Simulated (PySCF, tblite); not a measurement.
# C₇H₁₆O: changes of charge

What do calculations give for the changes of charge of C₇H₁₆O (`CCC(C)(C)[C@@H](C)O`)?

Computed with tblite 0.8.0 and PySCF 2.14.0 and routines of our own; the level stands in each step. Atoms count from 0.

### 1 The starting structure

24 atoms, charge 0, multiplicity 1; geometry from: start built from the parent or by distance geometry.

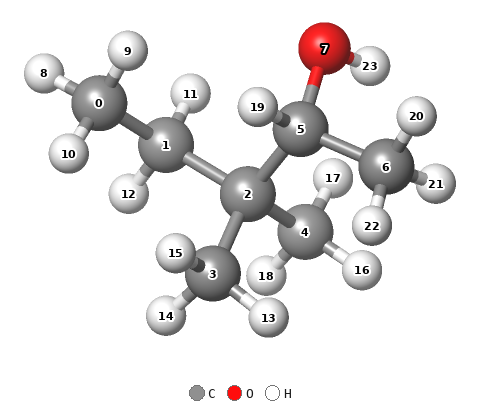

The starting geometry (carbon grey, oxygen red, hydrogen white).

### 2 Relaxing the molecule with GFN2-xTB

What the job is given:

```
{"job": {"kind": "relax", "xc": "GFN2-xTB", "basis": "xTB"}, "charge": 0, "multiplicity": 1}
C     -1.038400     2.079900     0.915800
C     -1.212400     1.083000    -0.232600
C     -0.310600    -0.220200    -0.085800
C     -0.749300    -0.995500     1.142800
C     -0.645500    -1.085200    -1.317300
C      1.179000     0.142300    -0.021700
C      2.150800    -1.038500    -0.020600
O      1.571800     1.014500    -1.086200
H     -1.725700     2.921200     0.752000
H     -0.050100     2.489300     0.977300
H     -1.313700     1.645100     1.884200
H     -0.988200     1.577700    -1.155900
H     -2.271300     0.789200    -0.249800
H     -0.287200    -2.009500     1.167800
H     -1.840900    -1.132500     1.197700
H     -0.452300    -0.499200     2.105900
H     -0.116800    -2.035700    -1.293100
H     -0.367200    -0.586700    -2.262200
H     -1.716100    -1.299600    -1.379200
H      1.386500     0.712000     0.916100
H      3.175500    -0.674200     0.081200
H      2.101000    -1.600900    -0.948700
H      1.971300    -1.709900     0.845700
H      1.526400     0.473300    -1.918400
```

The run is started by

```bash
$ OMP_NUM_THREADS=1 python redox_run.py task.json out
```

One launch serves the whole session: the jobs run in the order shown.

The program printed:

```text
step      E/eV     max force
  0    -740.52123    1.578
  1    -740.65016    0.356
  2    -740.66345    0.292
  3    -740.67533    0.223
  4    -740.68365    0.256
  5    -740.68979    0.144
  6    -740.69334    0.150
  7    -740.69620    0.113
  8    -740.69816    0.111
  9    -740.69928    0.076
 10    -740.70002    0.062
 11    -740.70078    0.067
 12    -740.70168    0.090
 13    -740.70259    0.073
 14    -740.70331    0.054
 15    -740.70382    0.043
 16    -740.70416    0.043
 17    -740.70438    0.028
 18    -740.70456    0.029
 19    -740.70473    0.035
 20    -740.70490    0.037
 21    -740.70503    0.027
 22    -740.70513    0.024
 23    -740.70523    0.021
 24    -740.70535    0.031
 25    -740.70548    0.030
 26    -740.70560    0.023
 27    -740.70569    0.024
 28    -740.70576    0.021
 29    -740.70582    0.021
 30    -740.70587    0.014
 31    -740.70591    0.017
 32    -740.70596    0.021
 33    -740.70602    0.024
 34    -740.70609    0.020
 35    -740.70615    0.017
 36    -740.70620    0.021
 37    -740.70625    0.023
 38    -740.70631    0.019
 39    -740.70637    0.018
 40    -740.70641    0.019
 41    -740.70645    0.014
 42    -740.70648    0.017
 43    -740.70652    0.011
 44    -740.70654    0.009
```

The steps of the relaxation: (not every step is listed)

| step | energy from step 0 (eV) | largest force (eV/Å) |
| --- | --- | --- |
| 0 | 0.0000 | 1.5780 |
| 1 | -0.1289 | 0.3556 |
| 2 | -0.1422 | 0.2918 |
| 3 | -0.1541 | 0.2226 |
| 4 | -0.1624 | 0.2565 |
| 5 | -0.1686 | 0.1443 |
| 6 | -0.1721 | 0.1499 |
| 7 | -0.1750 | 0.1126 |
| 8 | -0.1769 | 0.1109 |
| 11 | -0.1796 | 0.0670 |
| 14 | -0.1821 | 0.0536 |
| 17 | -0.1832 | 0.0285 |
| 20 | -0.1837 | 0.0374 |
| 23 | -0.1840 | 0.0213 |
| 26 | -0.1844 | 0.0234 |
| 29 | -0.1846 | 0.0211 |
| 32 | -0.1847 | 0.0206 |
| 35 | -0.1849 | 0.0172 |
| 38 | -0.1851 | 0.0191 |
| 39 | -0.1851 | 0.0177 |
| 40 | -0.1852 | 0.0186 |
| 41 | -0.1852 | 0.0142 |
| 42 | -0.1853 | 0.0165 |
| 43 | -0.1853 | 0.0110 |
| 44 | -0.1853 | 0.0091 |

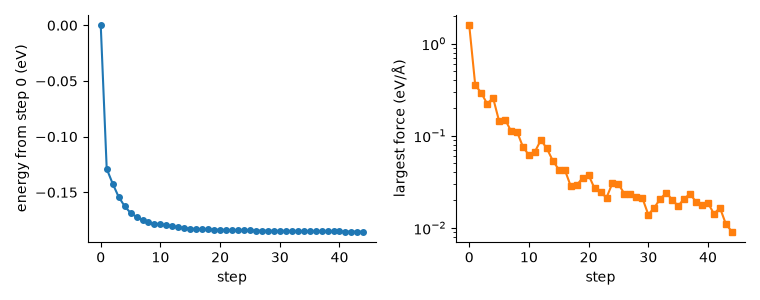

Energy and force, step by step.

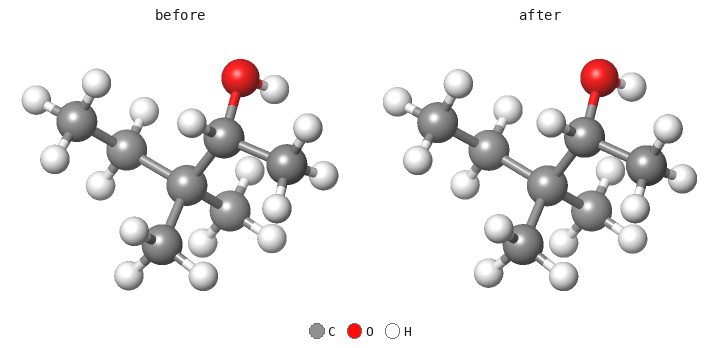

The geometry before (left) and after (right).

Close pairs (by a distance rule), those that changed most:

| bond | before (Å) | after (Å) | change (Å) |
| --- | --- | --- | --- |
| C1–C2 | 1.592 | 1.544 | -0.048 |
| C3–H15 | 1.123 | 1.087 | -0.037 |
| O7–H23 | 0.994 | 0.964 | -0.030 |
| C3–H13 | 1.115 | 1.087 | -0.028 |
| C6–H22 | 1.111 | 1.085 | -0.026 |
| C5–H19 | 1.117 | 1.095 | -0.022 |
| C1–H11 | 1.071 | 1.092 | +0.021 |
| C2–C5 | 1.534 | 1.554 | +0.020 |

The final coordinates are the input of the step that follows.

### 3 Infrared spectrum with GFN2-xTB

What the job is given:

```
{"job": {"kind": "ir", "xc": "GFN2-xTB", "basis": "xTB"}, "charge": 0, "multiplicity": 1}
C     -1.047767     2.060398     0.923548
C     -1.178874     1.061929    -0.221687
C     -0.331317    -0.222269    -0.096755
C     -0.729347    -0.997182     1.162387
C     -0.636593    -1.092565    -1.323394
C      1.174517     0.156448    -0.032598
C      2.123413    -1.043890    -0.001545
O      1.541000     1.038266    -1.073485
H     -1.736453     2.887159     0.760725
H     -0.041939     2.468142     0.968098
H     -1.287931     1.604199     1.880428
H     -0.898843     1.568618    -1.147654
H     -2.226994     0.763987    -0.309611
H     -0.319385    -2.003865     1.144886
H     -1.812757    -1.077541     1.220694
H     -0.370767    -0.498566     2.058857
H     -0.113343    -2.044276    -1.275709
H     -0.362980    -0.586259    -2.247717
H     -1.703255    -1.301904    -1.365737
H      1.335049     0.736991     0.881800
H      3.145811    -0.679834     0.074545
H      2.040947    -1.632789    -0.912470
H      1.921709    -1.680620     0.853441
H      1.492630     0.554952    -1.905931
```

The program printed:

```text
mode    cm-1     km/mol
  1       4.2      1.22
  2      85.8      0.48
  3     179.5      0.22
  4     211.0      0.78
  5     224.8      1.02
  6     232.4      0.33
  7     264.9      0.39
  8     285.6      0.24
  9     305.8      9.41
 10     334.2     92.86
 11     353.0     44.69
 12     361.1      0.42
 13     428.8      0.53
 14     444.7     11.64
 15     501.3     21.73
 16     557.6      1.81
 17     729.4      3.28
 18     807.9      7.31
 19     883.5      1.67
 20     947.1      3.31
 21     959.0      3.58
 22     961.4      0.87
 23    1009.0      0.99
 24    1026.5     27.20
 25    1041.2     23.20
 26    1065.4      6.40
 27    1080.3     36.63
 28    1104.6     29.60
 29    1118.6     62.82
 30    1180.0     16.36
 31    1229.8      3.70
 32    1233.1      5.10
 33    1252.3     10.37
 34    1297.8      7.87
 35    1318.9      2.97
 36    1351.1     64.65
 37    1359.9      1.61
 38    1400.3      4.35
 39    1405.6      4.84
 40    1414.0      2.07
 41    1422.6      4.04
 42    1482.4      1.07
 43    1487.4      1.99
 44    1491.4      0.29
 45    1499.4      2.11
 46    1502.9      4.10
 47    1510.7      1.41
 48    1515.2      4.05
 49    1520.5      0.93
 50    1520.9      1.92
 51    2945.0     28.68
 52    2958.1     47.10
 53    2983.1     20.99
 54    3014.3     38.32
 55    3025.9     20.56
 56    3026.9     20.97
 57    3027.6     56.59
 58    3031.3     48.96
 59    3035.1     10.93
 60    3038.4     45.29
 61    3041.4     13.55
 62    3043.3     65.46
 63    3046.9     55.19
 64    3052.9     35.36
 65    3062.6     33.28
 66    3539.4      8.35
ZPE 572.874  H(298)-E 603.725  G(298)-E 480.354 kJ/mol  S 413.79 J/(mol K)
```

The strongest bands and the atoms that carry them (share of the mass-weighted mode):

| cm⁻¹ | km/mol | atoms |
| --- | --- | --- |
| 334 | 92.9 | H23 67 % |
| 1119 | 62.8 | C5 40 %, O7 12 % |
| 1351 | 64.7 | H19 51 %, H23 23 %, C5 13 % |
| 2958 | 47.1 | H12 85 % |
| 3028 | 56.6 | H21 40 %, H14 22 %, H8 13 % |
| 3031 | 49.0 | H18 39 %, H16 16 %, H14 13 %, H20 11 % |
| 3043 | 65.5 | H16 43 %, H18 19 %, H13 18 % |
| 3047 | 55.2 | H15 59 %, H10 19 %, H13 12 % |

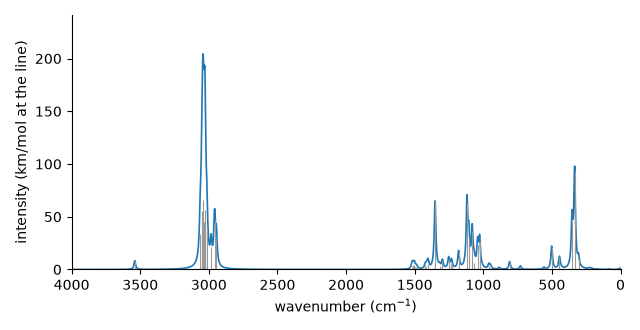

The infrared spectrum from these modes, unscaled. Lines are broadened to a width of 14 cm⁻¹ (Lorentzian).

### 4 Relaxing the molecule at PBE0-D3(BJ)/def2-SVP

Settings changed since step 3:

```diff
@@ -1,2 +1,2 @@
-{"job": {"kind": "ir", "xc": "GFN2-xTB", "basis": "xTB"}, "charge": 0, "multiplicity": 1}
+{"job": {"xc": "PBE0", "basis": "def2-SVP", "d3": "d3bj", "grid": 1, "kind": "geom"}, "charge": 0, "multiplicity": 1}
 C     -1.047767     2.060398     0.923548
```

The program printed:

```text
step   0  E = -350.95064593  max force = 0.014008
step   1  E = -350.95268176  max force = 0.002335
step   2  E = -350.95271726  max force = 0.000263
step   3  E = -350.95271748  max force = 0.000594
step   4  E = -350.95271331  max force = 0.000405
step   5  E = -350.95271003  max force = 0.000055
step   6  E = -350.95270776  max force = 0.000049
step   7  E = -350.95270650  max force = 0.000047
optimisation converged
```

Wall time 2.6 min (1 thread of Arm Neoverse V1, shared host); peak memory 0.82 GiB.

Step by step:

| step | energy from step 0 (eV) | largest force component (eV/Å) |
| --- | --- | --- |
| 0 | 0.0000 | 0.7203 |
| 1 | -0.0554 | 0.1201 |
| 2 | -0.0564 | 0.0135 |
| 3 | -0.0564 | 0.0305 |
| 4 | -0.0563 | 0.0208 |
| 5 | -0.0562 | 0.0028 |
| 6 | -0.0561 | 0.0025 |
| 7 | -0.0561 | 0.0024 |

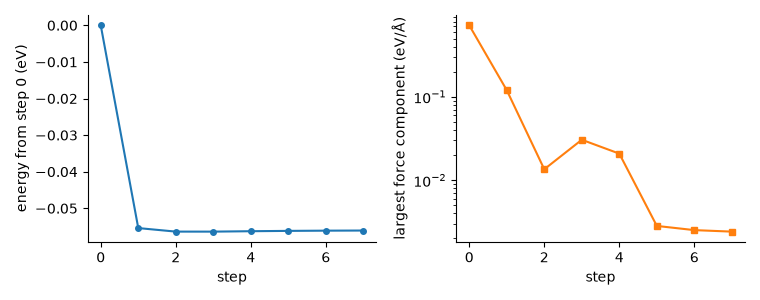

Energy and largest force along the relaxation.

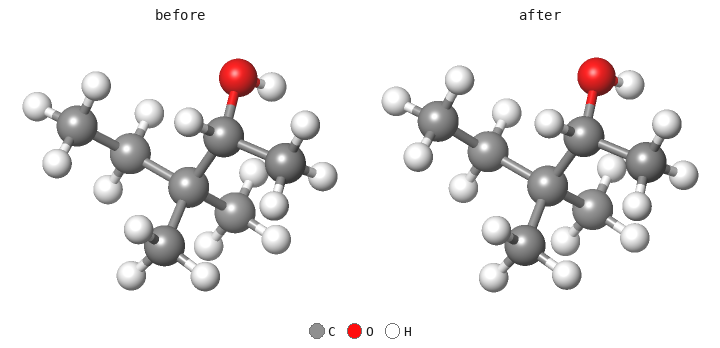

Before and after, at one scale.

Distances of close pairs at the start and the end, largest changes first:

| bond | before (Å) | after (Å) | change (Å) |
| --- | --- | --- | --- |
| C3–H15 | 1.087 | 1.101 | +0.015 |
| C6–H21 | 1.088 | 1.102 | +0.014 |
| C6–H22 | 1.085 | 1.099 | +0.014 |
| C0–H10 | 1.087 | 1.101 | +0.014 |
| C4–H17 | 1.089 | 1.103 | +0.014 |
| C0–H9 | 1.086 | 1.100 | +0.014 |
| C3–H14 | 1.088 | 1.102 | +0.014 |
| C4–H16 | 1.087 | 1.100 | +0.013 |

The end geometry stands in the next job.

| at the end point | value |
| --- | --- |
| point group (found at 0.08 Å tolerance) | C1 |
| rotational constants (GHz, main isotopes) | 2.307, 1.678, 1.410 |
| dipole moment (D) | 1.45 |

### 5 Single point (C₇H₁₆O): B3LYP-D3(BJ)/ma-def2-SVP

Geometry: PBE0-D3(BJ)/def2-SVP.

What the job is given:

```
{"job": {"kind": "sp", "xc": "B3LYP", "basis": "ma-def2-SVP", "d3": "d3bj", "grid": 2}, "charge": 0, "multiplicity": 1}
C     -0.951661     2.084434     0.956389
C     -1.172617     1.078824    -0.162667
C     -0.351997    -0.226231    -0.094010
C     -0.743266    -1.031719     1.146809
C     -0.676628    -1.044407    -1.346268
C      1.158175     0.122902    -0.039143
C      2.100127    -1.071815    -0.045200
O      1.518019     1.037407    -1.050902
H     -1.635664     2.939326     0.844010
H      0.072087     2.487228     0.940982
H     -1.134213     1.651682     1.952497
H     -0.949854     1.569983    -1.122915
H     -2.239510     0.795968    -0.198149
H     -0.285566    -2.032381     1.146109
H     -1.835299    -1.170848     1.186945
H     -0.436950    -0.526959     2.076326
H     -0.187998    -2.030451    -1.339737
H     -0.373482    -0.515762    -2.265592
H     -1.761715    -1.215144    -1.422877
H      1.322285     0.672145     0.903047
H      3.137486    -0.714381     0.025938
H      2.009563    -1.653390    -0.977192
H      1.914184    -1.754221     0.796356
H      1.466678     0.576208    -1.895251
```

The program printed:

```text
coarse grid: 18608 points
cycle   1  E = -351.1947946286  dE =  5.099e-01  |g| = 7.501e-01  |ddm| = 8.039e+00
cycle   2  E = -351.0605847029  dE =  1.342e-01  |g| = 1.112e+00  |ddm| = 4.381e+00
cycle   3  E = -351.3213400113  dE = -2.608e-01  |g| = 1.244e-01  |ddm| = 3.152e+00
cycle   4  E = -351.3242283793  dE = -2.888e-03  |g| = 4.283e-02  |ddm| = 2.399e-01
cycle   5  E = -351.3246489075  dE = -4.205e-04  |g| = 8.029e-03  |ddm| = 1.207e-01
cycle   6  E = -351.3246614329  dE = -1.253e-05  |g| = 3.512e-03  |ddm| = 2.659e-02
cycle   7  E = -351.3246644082  dE = -2.975e-06  |g| = 3.047e-04  |ddm| = 6.212e-03
final grid: 175616 points
cycle   8  E = -351.4017055654  dE = -9.928e-05  |g| = 7.272e-03  |ddm| = 3.568e-01
cycle   9  E = -351.4016979439  dE =  7.621e-06  |g| = 9.109e-03  |ddm| = 4.769e-02
cycle  10  E = -351.4017196611  dE = -2.172e-05  |g| = 9.190e-04  |ddm| = 1.812e-02
cycle  11  E = -351.4017198153  dE = -1.542e-07  |g| = 3.668e-04  |ddm| = 2.778e-03
cycle  12  E = -351.4017198410  dE = -2.571e-08  |g| = 7.210e-05  |ddm| = 7.938e-04
cycle  13  E = -351.4017198420  dE = -9.094e-10  |g| = 3.080e-05  |ddm| = 2.464e-04
converged SCF energy = -351.4017198420
```

It took 20 s on 1 thread of Arm Neoverse V1, shared host; peak memory 0.74 GiB.

### 6 Single point (C7H16O+ (doublet)): B3LYP-D3(BJ)/ma-def2-SVP

Geometry: PBE0-D3(BJ)/def2-SVP, that of another charge or spin state.

Settings changed since step 5:

```diff
@@ -1,2 +1,2 @@
-{"job": {"kind": "sp", "xc": "B3LYP", "basis": "ma-def2-SVP", "d3": "d3bj", "grid": 2}, "charge": 0, "multiplicity": 1}
+{"job": {"kind": "sp", "xc": "B3LYP", "basis": "ma-def2-SVP", "d3": "d3bj", "grid": 2}, "charge": 1, "multiplicity": 2}
 C     -0.951661     2.084434     0.956389
```

The program printed:

```text
final grid: 175616 points
cycle   1  E = -350.7106091780  dE =  2.642e-01  |g| = 8.259e-01  |ddm| = 1.865e+00
cycle   2  E = -348.3345379862  dE =  2.376e+00  |g| = 1.966e+00  |ddm| = 1.684e+02
cycle   3  E = -350.9788468421  dE = -2.644e+00  |g| = 3.471e-01  |ddm| = 1.685e+02
cycle   4  E = -351.0181931517  dE = -3.935e-02  |g| = 2.300e-01  |ddm| = 9.162e-01
cycle   5  E = -351.0435884635  dE = -2.540e-02  |g| = 9.528e-02  |ddm| = 4.482e-01
cycle   6  E = -351.0467911129  dE = -3.203e-03  |g| = 5.974e-02  |ddm| = 1.504e-01
cycle   7  E = -351.0481436003  dE = -1.352e-03  |g| = 3.113e-02  |ddm| = 1.019e-01
cycle   8  E = -351.0487045290  dE = -5.609e-04  |g| = 5.168e-03  |ddm| = 9.688e-02
cycle   9  E = -351.0487259887  dE = -2.146e-05  |g| = 2.717e-03  |ddm| = 1.445e-02
cycle  10  E = -351.0487345295  dE = -8.541e-06  |g| = 1.831e-03  |ddm| = 7.848e-03
cycle  11  E = -351.0487417213  dE = -7.192e-06  |g| = 7.709e-04  |ddm| = 9.457e-03
cycle  12  E = -351.0487448241  dE = -3.103e-06  |g| = 5.795e-04  |ddm| = 8.875e-03
cycle  13  E = -351.0487452265  dE = -4.024e-07  |g| = 2.213e-04  |ddm| = 2.247e-03
cycle  14  E = -351.0487454214  dE = -1.949e-07  |g| = 8.337e-05  |ddm| = 2.457e-03
cycle  15  E = -351.0487454449  dE = -2.350e-08  |g| = 4.326e-05  |ddm| = 8.627e-04
cycle  16  E = -351.0487454476  dE = -2.698e-09  |g| = 3.395e-05  |ddm| = 2.931e-04
converged SCF energy = -351.0487454476
```

Wall time 55 s (1 thread of Arm Neoverse V1, shared host); peak memory 0.74 GiB.

### 7 Optimising the geometry with GFN2-xTB

This step treats C7H16O+ (doublet), labelled `CCC(C)(C)[C@@H](C)[OH+]` (the label fixes atoms and charge, not where charge and spin sit).

What the job is given:

```
{"job": {"kind": "relax", "xc": "GFN2-xTB", "basis": "xTB"}, "charge": 1, "multiplicity": 2}
C     -0.935400     2.078300     0.951100
C     -1.183300     1.087500    -0.185700
C     -0.334500    -0.233800    -0.090800
C     -0.745800    -1.017100     1.126200
C     -0.679900    -1.048200    -1.334900
C      1.147200     0.121200    -0.047900
C      2.100500    -1.066000    -0.056200
O      1.529500     1.046400    -1.045900
H     -1.626700     2.932500     0.842800
H      0.062700     2.484500     0.946300
H     -1.141100     1.647700     1.945600
H     -0.958300     1.563300    -1.123000
H     -2.250700     0.798300    -0.181600
H     -0.278100    -2.034300     1.137200
H     -1.842800    -1.153900     1.187500
H     -0.443300    -0.525000     2.097300
H     -0.186800    -2.024300    -1.336700
H     -0.377000    -0.527200    -2.269100
H     -1.763800    -1.209300    -1.414500
H      1.331600     0.675000     0.911900
H      3.129900    -0.701900     0.031100
H      2.006600    -1.648500    -0.977900
H      1.925500    -1.739000     0.818200
H      1.452700     0.561800    -1.900300
```

The program printed:

```text
step      E/eV     max force
  0    -727.06666    2.886
  1    -727.31876    1.053
  2    -727.37658    0.631
  3    -727.40821    0.374
  4    -727.42208    0.314
  5    -727.43130    0.299
  6    -727.44346    0.291
  7    -727.45299    0.255
  8    -727.46172    0.235
  9    -727.46928    0.245
 10    -727.47736    0.285
 11    -727.48612    0.305
 12    -727.49344    0.221
 13    -727.49790    0.140
 14    -727.50102    0.133
 15    -727.50409    0.160
 16    -727.50664    0.118
 17    -727.50824    0.089
 18    -727.50914    0.178
 19    -727.51028    0.117
 20    -727.51181    0.108
 21    -727.51347    0.101
 22    -727.51479    0.082
 23    -727.51583    0.066
 24    -727.51674    0.070
 25    -727.51731    0.049
 26    -727.51767    0.038
 27    -727.51799    0.040
 28    -727.51831    0.046
 29    -727.51857    0.030
 30    -727.51879    0.035
 31    -727.51899    0.032
 32    -727.51920    0.041
 33    -727.51942    0.034
 34    -727.51962    0.033
 35    -727.51982    0.030
 36    -727.52005    0.035
 37    -727.52030    0.041
 38    -727.52054    0.034
 39    -727.52076    0.032
 40    -727.52098    0.032
 41    -727.52124    0.040
 42    -727.52154    0.042
 43    -727.52182    0.043
 44    -727.52209    0.040
 45    -727.52241    0.048
 46    -727.52285    0.060
 47    -727.52336    0.068
 48    -727.52385    0.050
 49    -727.52429    0.044
 50    -727.52479    0.047
 51    -727.52545    0.068
 52    -727.52616    0.071
 53    -727.52676    0.051
 54    -727.52723    0.059
 55    -727.52767    0.058
 56    -727.52812    0.064
 57    -727.52848    0.046
 58    -727.52871    0.033
 59    -727.52891    0.040
 60    -727.52915    0.047
 61    -727.52948    0.045
 62    -727.52975    0.035
 63    -727.52995    0.031
 64    -727.53022    0.043
 65    -727.53054    0.045
 66    -727.53087    0.035
 67    -727.53116    0.035
 68    -727.53143    0.037
 69    -727.53171    0.046
 70    -727.53198    0.036
 71    -727.53218    0.033
 72    -727.53235    0.036
 73    -727.53255    0.037
 74    -727.53284    0.040
 75    -727.53321    0.046
 76    -727.53361    0.058
 77    -727.53400    0.055
 78    -727.53439    0.049
 79    -727.53480    0.062
 80    -727.53518    0.045
 81    -727.53550    0.029
 82    -727.53574    0.033
 83    -727.53593    0.036
 84    -727.53625    0.041
 85    -727.53654    0.036
 86    -727.53674    0.026
 87    -727.53685    0.023
 88    -727.53697    0.028
 89    -727.53715    0.031
 90    -727.53740    0.035
 91    -727.53771    0.045
 92    -727.53801    0.046
 93    -727.53838    0.046
 94    -727.53882    0.044
 95    -727.53936    0.049
 96    -727.53973    0.045
 97    -727.53997    0.036
 98    -727.54014    0.029
 99    -727.54035    0.026
100    -727.54064    0.038
101    -727.54097    0.042
102    -727.54125    0.031
103    -727.54146    0.036
104    -727.54162    0.025
105    -727.54179    0.025
106    -727.54206    0.035
107    -727.54223    0.033
108    -727.54240    0.029
109    -727.54250    0.028
110    -727.54258    0.024
111    -727.54268    0.023
112    -727.54276    0.017
113    -727.54281    0.016
114    -727.54284    0.015
115    -727.54287    0.015
116    -727.54290    0.012
117    -727.54292    0.009
```

Along the way: (not every step is listed)

| step | energy from step 0 (eV) | largest force (eV/Å) |
| --- | --- | --- |
| 0 | 0.0000 | 2.8857 |
| 1 | -0.2521 | 1.0534 |
| 2 | -0.3099 | 0.6313 |
| 3 | -0.3416 | 0.3737 |
| 4 | -0.3554 | 0.3139 |
| 5 | -0.3646 | 0.2989 |
| 6 | -0.3768 | 0.2908 |
| 7 | -0.3863 | 0.2554 |
| 8 | -0.3951 | 0.2353 |
| 18 | -0.4425 | 0.1783 |
| 28 | -0.4517 | 0.0463 |
| 38 | -0.4539 | 0.0342 |
| 48 | -0.4572 | 0.0497 |
| 58 | -0.4621 | 0.0328 |
| 68 | -0.4648 | 0.0369 |
| 78 | -0.4677 | 0.0486 |
| 88 | -0.4703 | 0.0283 |
| 98 | -0.4735 | 0.0294 |
| 108 | -0.4757 | 0.0285 |
| 112 | -0.4761 | 0.0171 |
| 113 | -0.4762 | 0.0156 |
| 114 | -0.4762 | 0.0153 |
| 115 | -0.4762 | 0.0153 |
| 116 | -0.4762 | 0.0120 |
| 117 | -0.4763 | 0.0085 |

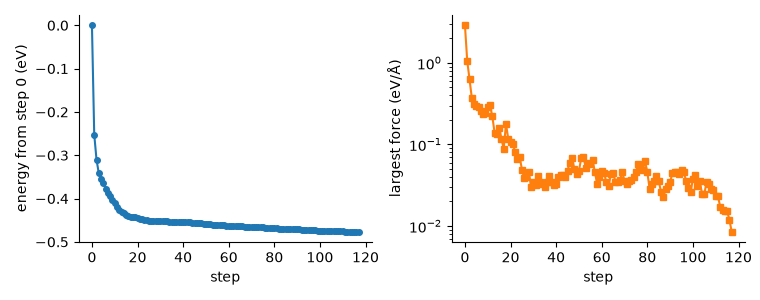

Energy and largest force along the relaxation.

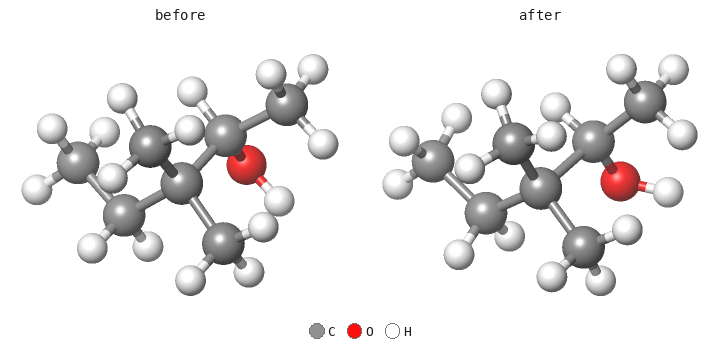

Before and after, at one scale.

Distances of close pairs at the start and the end, largest changes first:

| bond | before (Å) | after (Å) | change (Å) |
| --- | --- | --- | --- |
| C2–C5 | 1.524 | 1.675 | +0.151 |
| C5–O7 | 1.414 | 1.355 | -0.059 |
| C1–C2 | 1.573 | 1.522 | -0.051 |
| C3–H15 | 1.130 | 1.087 | -0.043 |
| C3–H13 | 1.120 | 1.086 | -0.033 |
| C6–H22 | 1.117 | 1.084 | -0.033 |
| C4–H17 | 1.112 | 1.087 | -0.025 |
| C5–H19 | 1.123 | 1.103 | -0.020 |

The next job starts from the end point, and lists it.

(Part 1 of 2 ends here.)
